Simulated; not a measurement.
## (CdS)3(MgS)1 [0001] superlattice, started as wurtzite: phonon inputs changed

Aim: a phonon run on (CdS)3(MgS)1 [0001] superlattice, started as wurtzite at the usual settings, then tests of other inputs against it.

Main program and level: unnamed code; DFT PBEsol, scalar-relativistic, plane waves, PAW.

The structure was built from a prototype and need not be the compound's stable phase.

### Step 1. The structure

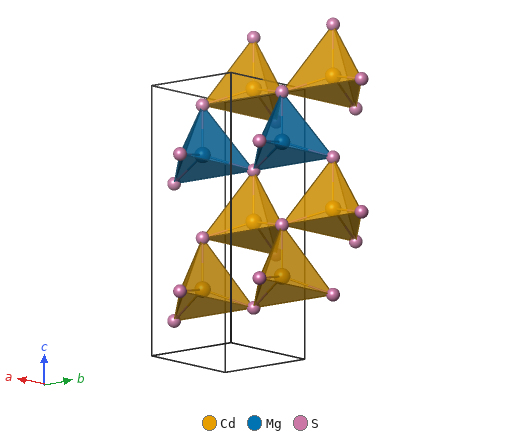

The starting structure, seen from a free direction (cadmium orange, magnesium blue, sulfur pink). 1×2×1 cells are drawn. Some periodic images of atoms are drawn too.

As a file:

```cif
data_structure
_symmetry_space_group_name_H-M 'P3m1'
_symmetry_Int_Tables_number 156
_cell_length_a 4.1005
_cell_length_b 4.1005
_cell_length_c 13.2805
_cell_angle_alpha 90.000
_cell_angle_beta 90.000
_cell_angle_gamma 120.000
_cell_volume 193.38
loop_
_atom_site_label
_atom_site_type_symbol
_atom_site_symmetry_multiplicity
_atom_site_Wyckoff_symbol
_atom_site_fract_x
_atom_site_fract_y
_atom_site_fract_z
_atom_site_occupancy
Cd1 Cd 1 b 0.33333 0.66667 0.99603 1
Cd2 Cd 1 c 0.66667 0.33333 0.24974 1
Cd3 Cd 1 b 0.33333 0.66667 0.50416 1
Mg1 Mg 1 c 0.66667 0.33333 0.74752 1
S1 S 1 b 0.33333 0.66667 0.18618 1
S2 S 1 c 0.66667 0.33333 0.43998 1
S3 S 1 b 0.33333 0.66667 0.69428 1
S4 S 1 c 0.66667 0.33333 0.93211 1
```

### Step 2. Zone-centre response

The cell comes from relaxations at this level that are not shown. The zone centre is the only wavevector solved here; it holds the modes that light can see, as far as symmetry allows. The response to a homogeneous field gives the Born charges and the dielectric tensor, and its change with displacement the Raman tensors.

input.yaml

```yaml
crystal:
  lattice:
    - [4.1004687817, 0.0, 0.0]
    - [-2.0502343909, 3.5511101324, 0.0]
    - [0.0, 0.0, 13.2805020179]
  atoms:
    - { symbol: Cd, position: [0.3333333333, 0.6666666667, -0.0039686081] }
    - { symbol: Cd, position: [0.6666666667, 0.3333333333, 0.249737475] }
    - { symbol: Cd, position: [0.3333333333, 0.6666666667, 0.504157835] }
    - { symbol: Mg, position: [0.6666666667, 0.3333333333, 0.7475237212] }
    - { symbol: S, position: [0.3333333333, 0.6666666667, 0.1861769387] }
    - { symbol: S, position: [0.6666666667, 0.3333333333, 0.4399794386] }
    - { symbol: S, position: [0.3333333333, 0.6666666667, 0.6942793447] }
    - { symbol: S, position: [0.6666666667, 0.3333333333, 0.932113855] }
kpoints:
  mp_grid: { grid: [6, 6, 2] }
hamiltonian:
  xc: pbesol
scf:
  occupations: { method: fixed }
output:
  eigenvalues: true
phonons:
  method: dfpt
  dielectric: true
  rigid_motions: translations
  raman: true
```

The run is started by

```bash
dft run input.yaml --threads 8 --pin off --max-ram 14336MiB --backend cpu --events-out ev --progress --plain --runs-dir out
```

Numbers of over 12 decimals in the logs are rounded to 6 here.

What it wrote:

```text
Engine: dft, x86_64-unknown-linux-gnu
Pseudopotentials: kind: paw
Pseudopotential: Cd, paw, valence charge 20, recommended cutoff 420 eV (normal), Cd.paw
Pseudopotential: Mg, paw, valence charge 10, recommended cutoff 420 eV (normal), Mg.paw
Pseudopotential: S, paw, valence charge 6, recommended cutoff 420 eV (normal), S.paw
Functional definition: PBEsol
  exchange = pbesol_x
  correlation = pbesol_c
Crystal: 8 atoms, lattice volume = 193.380 Å³
Basis set: ecut = 420 eV, 3765 PW (Γ), exchange–correlation on 60×60×180 points (8 copies of the dense FFT grid, shifted against one another)
Bands: 57, of which v1, the nominal top of the filled ones, is band 47 counted from 1 (46 counted from 0)
Symmetry: 6 space group operations
k-points: 26 of 72 (irreducible under 2 space group operations, time reversal used)
Non-local potential: Cd, projectors of the file, l = 0: 3, l = 1: 2, l = 2: 2, l = 3: 1
Non-local potential: Mg, projectors of the file, l = 0: 3, l = 1: 2, l = 2: 1
Non-local potential: S, projectors of the file, l = 0: 2, l = 1: 2, l = 2: 2
PAW form: soft (Blöchl's): semilocal exchange-correlation on the pseudo side does not see the compensation charge
PAW frozen core: Cd, regenerated for the run's functional, and the local potential with it (the file was generated under x = pbe(κ = 0.804, μ = 0.219515), c = pbe(β = 0.066725))
PAW frozen core: Mg, regenerated for the run's functional, and the local potential with it (the file was generated under x = pbe(κ = 0.804, μ = 0.219515), c = pbe(β = 0.066725))
PAW frozen core: S, regenerated for the run's functional, and the local potential with it (the file was generated under x = pbe(κ = 0.804, μ = 0.219515), c = pbe(β = 0.066725))
PAW one-centre angular grid: Cd, 590 points (default); XC on 64 Gauss nodes
PAW one-centre angular grid: Mg, 110 points (default); XC on 64 Gauss nodes
PAW one-centre angular grid: S, 110 points (default); XC on 64 Gauss nodes
Initial density: superposition of atomic densities (neutral atoms: chi_scale 0, normalization atom), corrected by the library's trained network
Initial wavefunctions: pseudopotential atomic-orbital guess
Functional: x = pbesol(κ = 0.804, μ = 0.123457), c = pbesol(β = 0.046)
SCF iter   1: F=—  HF=-30010.455750 eV  |F-HF|=—  |Δ(HF+E_count)|=         —  Δρ=4.89e-3  dr2=7.41e-2  ethr=1.77e-3  ⟨swp⟩=4.9  Hψ=4511  notcnv=0  defer=199
preconditioner: auto → Resta (q_TF=auto, 2.419 Å⁻¹)  ε∞=4.6  [insulator: Δε(μ)=1.331 eV  Ē_g=11.092 eV  n_scr=52 (ndim 8)  ℏωp=21.0 eV  f_vac=0.103  ε∞_Penn≈4.6]
SCF iter   2: F=—  HF=-30010.438977 eV  |F-HF|=—  |Δ(HF+E_count)|=   1.68e-2  Δρ=1.86e-3  dr2=1.26e-2  ethr=7.88e-5  ⟨swp⟩=2.8  Hψ=2475  notcnv=0  defer=208
SCF iter   3: F=—  HF=-30010.435938 eV  |F-HF|=—  |Δ(HF+E_count)|=   3.04e-3  Δρ=4.83e-4  dr2=7.05e-4  ethr=1.34e-5  ⟨swp⟩=2.0  Hψ=2147  notcnv=0  defer=208
SCF iter   4: F=—  HF=-30010.436020 eV  |F-HF|=—  |Δ(HF+E_count)|=   8.27e-5  Δρ=2.01e-4  dr2=1.25e-4  ethr=7.50e-7  ⟨swp⟩=3.0  Hψ=2320  notcnv=0  defer=206
SCF iter   5: F=—  HF=-30010.436067 eV  |F-HF|=—  |Δ(HF+E_count)|=   4.65e-5  Δρ=5.78e-5  dr2=8.56e-6  ethr=1.33e-7  ⟨swp⟩=2.0  Hψ=2112  notcnv=0  defer=148
SCF iter   6: F=—  HF=-30010.436134 eV  |F-HF|=—  |Δ(HF+E_count)|=   6.69e-5  Δρ=2.10e-5  dr2=1.08e-6  ethr=9.11e-9  ⟨swp⟩=2.0  Hψ=2377  notcnv=0  defer=111
SCF iter   7: F=—  HF=-30010.436135 eV  |F-HF|=—  |Δ(HF+E_count)|=   1.01e-6  Δρ=5.82e-6  dr2=1.01e-7  ethr=1.15e-9  ⟨swp⟩=2.0  Hψ=2343  notcnv=0  defer=114
SCF iter   8: F=—  HF=-30010.436135 eV  |F-HF|=—  |Δ(HF+E_count)|=   1.51e-7  Δρ=1.83e-6  dr2=7.79e-9  ethr=1.08e-10  ⟨swp⟩=2.0  Hψ=2181  notcnv=0  defer=114
SCF iter   9: F=—  HF=-30010.436135 eV  |F-HF|=—  |Δ(HF+E_count)|=   8.58e-9  Δρ=8.14e-7  dr2=1.15e-9  ethr=8.28e-12  ⟨swp⟩=2.0  Hψ=2499  notcnv=0  defer=114
SCF iter  10: F=—  HF=-30010.436135 eV  |F-HF|=—  |Δ(HF+E_count)|=  9.46e-11  Δρ=2.73e-7  dr2=1.31e-10  ethr=1.22e-12  ⟨swp⟩=2.0  Hψ=2603  notcnv=0  defer=114
SCF iter  11: F=-30010.436135 eV  HF=-30010.436135 eV  |F-HF|=3.64e-12  |Δ(HF+E_count)|=  5.82e-11  Δρ=7.44e-8  dr2=1.43e-11  ethr=1.00e-12  ⟨swp⟩=14.2  Hψ=8719  notcnv=0
SCF 1 converged in 11 iterations: F = -30010.436135 eV  dr2 = 1.43e-11
  greatest PAW one-centre occupation: 1.000 electrons in one spin orbital (limit 2), on the Cd atom at site 2 (counted from 0), in its partial waves of l = 0
DFPT response loops at Γ: preconditioner auto → Resta (q_TF=auto, 2.419 Å⁻¹)  ε∞=6.5 (no band partly filled); β = 1.00, the filter's whole step (`scf.mixing.beta` (0.50) is not read by the response loops at its default; to damp them type it under 1.00, their step now; it binds the ground state too); Broyden in place of MSR1
── the response to a field inside a basis, on 10×10×4 k-points: an SCF that follows is theirs, and a resumed run solves both again ──
Bands: 48, of which v1, the nominal top of the filled ones, is band 47 counted from 1 (46 counted from 0)
k-points: 110
Initial density: handed on by an earlier stage of this run
Initial wavefunctions: pseudopotential atomic-orbital guess (no wavefunctions were taken with the density)
Eigensolver: Dense (110 Hₖ)
SCF iter   1: F=—  HF=-30010.156960 eV  |F-HF|=—  |Δ(HF+E_count)|=         —  Δρ=5.46e-4  dr2=1.91e-4  ethr=1.00e-1
preconditioner: auto → Resta (q_TF=auto, 2.419 Å⁻¹)  ε∞=6.1  [insulator: Δε(μ)=1.484 eV  Ē_g=9.271 eV  n_scr=52 (ndim 8)  ℏωp=21.0 eV  f_vac=0.092  ε∞_Penn≈6.1]
SCF iter   2: F=—  HF=-30010.157001 eV  |F-HF|=—  |Δ(HF+E_count)|=   4.07e-5  Δρ=2.77e-4  dr2=5.14e-5  ethr=2.03e-7
SCF iter   3: F=—  HF=-30010.157028 eV  |F-HF|=—  |Δ(HF+E_count)|=   2.65e-5  Δρ=6.29e-5  dr2=6.07e-6  ethr=5.47e-8
SCF iter   4: F=—  HF=-30010.157028 eV  |F-HF|=—  |Δ(HF+E_count)|=   8.25e-7  Δρ=1.31e-5  dr2=5.28e-7  ethr=6.45e-9
SCF iter   5: F=—  HF=-30010.157029 eV  |F-HF|=—  |Δ(HF+E_count)|=   3.94e-7  Δρ=4.51e-6  dr2=6.42e-8  ethr=5.61e-10
SCF iter   6: F=—  HF=-30010.157029 eV  |F-HF|=—  |Δ(HF+E_count)|=   8.46e-8  Δρ=1.02e-6  dr2=3.04e-9  ethr=6.83e-11
SCF iter   7: F=—  HF=-30010.157029 eV  |F-HF|=—  |Δ(HF+E_count)|=   5.58e-9  Δρ=2.84e-7  dr2=2.17e-10  ethr=3.24e-12
SCF iter   8: F=-30010.157029 eV  HF=-30010.157029 eV  |F-HF|=7.28e-12  |Δ(HF+E_count)|=  3.02e-10  Δρ=1.11e-7  dr2=2.82e-11  ethr=1.00e-12
SCF 1 converged in 8 iterations: F = -30010.157029 eV  dr2 = 2.82e-11
  greatest PAW one-centre occupation: 1.000 electrons in one spin orbital (limit 2), on the Cd atom at site 1 (counted from 0), in its partial waves of l = 0
[...]
k-point 2: bands = [... 43 lower, 5.3214, 5.5455, 5.8068, 5.9278, 8.6570, 9.7786, 9.8524, 10.4834, ... 6 higher]
  k-point 25: bands = [... 43 lower, 4.6234, 4.7487, 5.0001, 5.1237, 9.9161, 10.2623, 10.8117, 11.0968, ... 6 higher]
--- Phonons (Γ-DFPT): 16 representative perturbations + reference, on 26 of 72 k-points (Σ response iterations 56) ---
  k mesh reduced under 2 symmetry operations, with k and −k counted as one. Each operation leaves every solved perturbation unchanged. A smaller set is not considered because the run solves the response to a homogeneous field
  ASR residual: 8.136e-5 → 0.000e0 eV/Å²; symmetrization residual: 1.496e-5 eV/Å²
  ASR residual per site (eV/Å²): 2.49e-5 1.77e-5 8.52e-6 6.45e-5 6.28e-5 6.52e-5 8.14e-5 3.75e-5
  Γ frequencies (cm⁻¹): 0.00 0.00 0.00 34.85 34.85 38.07 38.07 60.49 60.49 95.63 114.26 176.86 240.77 240.77 244.16 244.16 248.46 250.13 250.13 289.20 295.38 320.93 320.93 354.61
  ε∞ (high-frequency dielectric tensor):
        5.617333    -0.000000     0.000000
       -0.000000     5.617333     0.000000
        0.000000     0.000000     5.602821
  ε⁰ (static dielectric tensor: ions relaxed, cell fixed):
        8.587654    -0.000000     0.000000
       -0.000000     8.587654    -0.000000
        0.000000    -0.000000     9.034484
  ε⁰ − ε∞ (ionic part):
        2.970321    -0.000000     0.000000
       -0.000000     2.970321    -0.000000
        0.000000    -0.000000     3.431662
  softest optical mode at Γ: 34.85 cm⁻¹; the repairs (sum rule, projections) moved no ω² at Γ by more than (2.18 cm⁻¹)²
  Born effective charges Z* (e; rows j = field, columns β = displacement):
    site 0:
         2.08504   -0.00000    0.00000
        -0.00000    2.08504    0.00000
         0.00000    0.00000    2.16782
    site 1:
         2.09186   -0.00000    0.00000
        -0.00000    2.09186    0.00000
         0.00000    0.00000    1.98484
    site 2:
         2.10713   -0.00000    0.00000
        -0.00000    2.10713    0.00000
         0.00000    0.00000    1.97637
    site 3:
         1.85812   -0.00000    0.00000
        -0.00000    1.85812    0.00000
         0.00000    0.00000    2.32629
    site 4:
        -2.07924    0.00000   -0.00000
         0.00000   -2.07924   -0.00000
        -0.00000   -0.00000   -1.98492
    site 5:
        -2.07602    0.00000   -0.00000
         0.00000   -2.07602   -0.00000
        -0.00000   -0.00000   -2.02463
    site 6:
        -1.87341    0.00000   -0.00000
         0.00000   -1.87341    0.00000
        -0.00000    0.00000   -2.24188
    site 7:
        -2.11348    0.00000   -0.00000
         0.00000   -2.11348   -0.00000
        -0.00000   -0.00000   -2.20389
  Z* charge neutrality: 2.735e-2 e pre-enforcement
  solved inside a basis spanned on kpoints, on 10×10×4 k-points transformed towards the longest dipole: ε∞ is read to err by 2.2e-2, Z* by 3.3e-2 e (field_mesh: kpoints solves on kpoints); Z* is corrected for what the basis lacks
  Raman tensors (in the event stream and the table raman_tensors.tsv): an entry may err by 1.1e0 Å², one of the second-order susceptibility by 2.6e0 pm/V (basis, points and sum rule); their sum over the sites missed zero by 8.776e-3 Å² ahead of its enforcement
  optical modes at Γ without the LO–TO term, one row a degenerate level:
      ω (cm⁻¹)  modes    IR ((D/Å)²/amu)  static Raman (Å⁴/amu)  depolarisation
         34.85      2             0.0000                 0.9161           0.750
         38.07      2             0.0003                 0.4384           0.750
         60.49      2             0.0328                 6.3354           0.750
         95.63      1             0.0196                 5.1689           0.122
        114.26      1             0.0101                 0.0089           0.250
        176.86      1             1.1177                 1.2511           0.603
        240.77      2            23.8480                 3.4850           0.750
        244.16      2             0.0561                 8.6111           0.750
        248.46      1            14.2712                 2.7786           0.251
        250.13      2             0.2104                16.7598           0.750
        289.20      1             0.0114                29.7751           0.384
        295.38      1             0.0000                 1.2063           0.086
        320.93      2            11.7148                 4.5832           0.750
        354.61      1             5.1785                12.9926           0.023
  optical modes at Γ + LO–TO along q̂ = [1.0000, 0.0000, 0.0000]:
      ω (cm⁻¹)  modes    IR ((D/Å)²/amu)  static Raman (Å⁴/amu)  depolarisation
         34.85      1             0.0000                 0.4581           0.750
         34.85      1             0.0000                 0.4591           0.750
         38.07      1             0.0002                 0.2192           0.750
         38.08      1             0.0001                 0.2230           0.750
         60.49      1             0.0164                 3.1677           0.750
         60.66      1             0.0068                 3.0006           0.750
         95.63      1             0.0196                 5.1689           0.122
        114.26      1             0.0101                 0.0089           0.250
        176.86      1             1.1177                 1.2511           0.603
        240.77      1            11.9240                 1.7425           0.750
        244.16      1             0.0002                 4.1735           0.750
        244.16      1             0.0280                 4.3055           0.750
        248.46      1            14.2712                 2.7786           0.251
        250.03      1             0.0068                 8.2323           0.750
        250.13      1             0.1052                 8.3799           0.750
        273.58      1             5.1780                 0.0181           0.750
        289.20      1             0.0114                29.7751           0.384
        295.38      1             0.0000                 1.2063           0.086
        320.93      1             5.8574                 2.2916           0.750
        348.38      1            12.7393                 2.6479           0.750
        354.61      1             5.1785                12.9926           0.023
  optical modes at Γ + LO–TO along q̂ = [0.0000, 1.0000, 0.0000]:
      ω (cm⁻¹)  modes    IR ((D/Å)²/amu)  static Raman (Å⁴/amu)  depolarisation
         34.85      1             0.0000                 0.4581           0.750
         34.85      1             0.0000                 0.4591           0.750
         38.07      1             0.0002                 0.2192           0.750
         38.08      1             0.0001                 0.2230           0.750
         60.49      1             0.0164                 3.1677           0.750
[...]
optical modes at Γ + LO–TO along q̂ = [0.0000, 0.0000, 1.0000]:
      ω (cm⁻¹)  modes    IR ((D/Å)²/amu)  static Raman (Å⁴/amu)  depolarisation
[...]
60.49      2             0.0328                 6.3354           0.750
         95.75      1             0.0066                 5.2791           0.140
        114.31      1             0.0032                 0.0034           0.001
        179.85      1             0.2581                 0.2525           0.591
        240.77      2            23.8480                 3.4850           0.750
        244.16      2             0.0561                 8.6111           0.750
        250.13      2             0.2104                16.7598           0.750
        288.81      1             1.0244                30.1304           0.408
        291.93      1             7.6049                 1.1789           0.044
        295.38      1             0.0001                 1.2053           0.086
        320.93      2            11.7148                 4.5832           0.750
        376.76      1            11.7113                16.5661           0.051
[key lines of the parts left out:]
SCF converged after 11 iterations
Free energy (F): -30010.436135 eV
Fermi energy:    6.130744 eV
```

Elapsed: 17 min, on 8 threads of Intel Xeon Platinum 8259CL at 2.50GHz (Skylake/Cascade Lake), shared host; peak memory 4.1 GiB.

Numbers from this step:

```
gap on the k-mesh                                       : 1.428 eV
volume per atom                                         : 24.17 Å³
sum-rule residual before enforcement                    : 8.14e-5 eV/Å²
miss of the charge sum rule                             : 0.02735 e
estimated error of the dielectric tensor                : 0.02192
estimated error of the Born charges                     : 0.03345 e
point group                                             : 3m
highest optical mode at the zone centre (no LO-TO term) : 354.6 cm⁻¹
lowest optical zone-centre mode                         : 34.85 cm⁻¹
mean high-frequency dielectric constant                 : 5.612
largest Born charge (third of the trace)                : -2.144 e
mean static dielectric constant                         : 8.737
top of the zone-centre spectrum with the field          : 376.8 cm⁻¹
```

Without the LO-TO term. Patterns of degenerate modes are one choice out of their space. The modes at Γ (shares of kinetic energy by element, %):

```
mode  frequency (cm⁻¹)  symmetry  Cd %  Mg %  S %
   1               0.0  acoustic    69     5   26
   2               0.0  acoustic    69     5   26
   3               0.0  acoustic    69     5   26
   4              34.9         E    81     0   19
   5              34.9         E    81     0   19
   6              38.1         E    78     2   20
   7              38.1         E    78     2   20
   8              60.5         E    15    37   49
   9              60.5         E    15    37   49
  10              95.6        A1    86     0   14
  11             114.3        A1    81     5   14
  12             176.9        A1    32    28   40
  13             240.8         E    21     0   79
  14             240.8         E    21     0   79
  15             244.2         E    19     0   81
  16             244.2         E    19     0   81
  17             248.5        A1    14    10   76
  18             250.1         E    18     0   82
  19             250.1         E    18     0   82
  20             289.2        A1    11     0   89
  21             295.4        A1     6     0   94
  22             320.9         E     0    56   44
  23             320.9         E     0    56   44
  24             354.6        A1     1    52   47
```

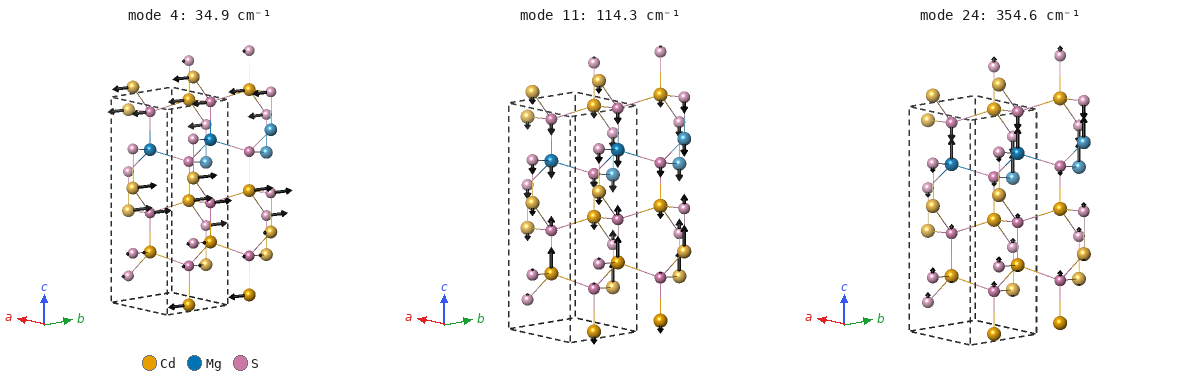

Displacement patterns of modes 4, 11 and 24 at Γ; arrows are exaggerated. 1×2×1 cells are drawn. Some periodic images of atoms are drawn too.

Before it was imposed, the acoustic sum rule was missed by 8.1e-5 eV/Å² and the charge sum rule by 0.027 e. Small misses are needed for a sound result but don't prove that mesh and cutoff are converged. The lowest optical mode is real, 34.9 cm⁻¹.

The log warns of the k mesh: “the force constants stand on the 6×6×2 k-mesh, whose period is 10.04 times the interband length at k = (0.0000, 0.0000, 0.0000), direct gap 1.428 eV, under 14: take them and everything formed from them as unconverged”.

### Step 3. Test: a supercell key

The change under test: a supercell key. Against the base run the input also has no field response, no Raman tensors and a cap on SCF iterations.

input.yaml, as its differences from that of step 2:

```diff
@@ -20,2 +20,3 @@
   occupations: { method: fixed }
+  max_iter: 60
 output:
@@ -24,4 +25,2 @@
   method: dfpt
-  dielectric: true
-  rigid_motions: translations
-  raman: true
+  supercell: [2, 2, 2]
```

What it wrote:

```text
Error: invalid value for `phonons.supercell`: set with method: dfpt — a finite-displacement knob: the key is read under method: fd alone, which displaces atoms in that supercell; dfpt displaces nothing. How far the force constants reach is set under fd by supercell's repeats or qmesh's divisions, and under dfpt by the divisions of qmesh, the mesh of wave vectors that it solves, the costly one; without qmesh dfpt forms no density of states and no thermodynamic sums. Remove supercell
```

Wall time 0.03 s (8 threads); peak memory 0.041 GiB.

The program refused the input before any cycle.

The program's message: “Error: invalid value for `phonons.supercell`: set with method: dfpt — a finite-displacement knob: the key is read under method: fd alone, which displaces atoms in that supercell; dfpt displaces nothin …”

The fault put into the input: a supercell asked of linear response.

[end of part 1 of 2]

[Logs are printed without paths, hosts, clocks, repeated set-up lines and the standing remarks that a program may print on its own settings, such as how far it seeks lower states.]

[Hosts, paths, dates, database ids (printed as entryN), source tags and the programs' standing remarks are cut or masked in the printed files.]
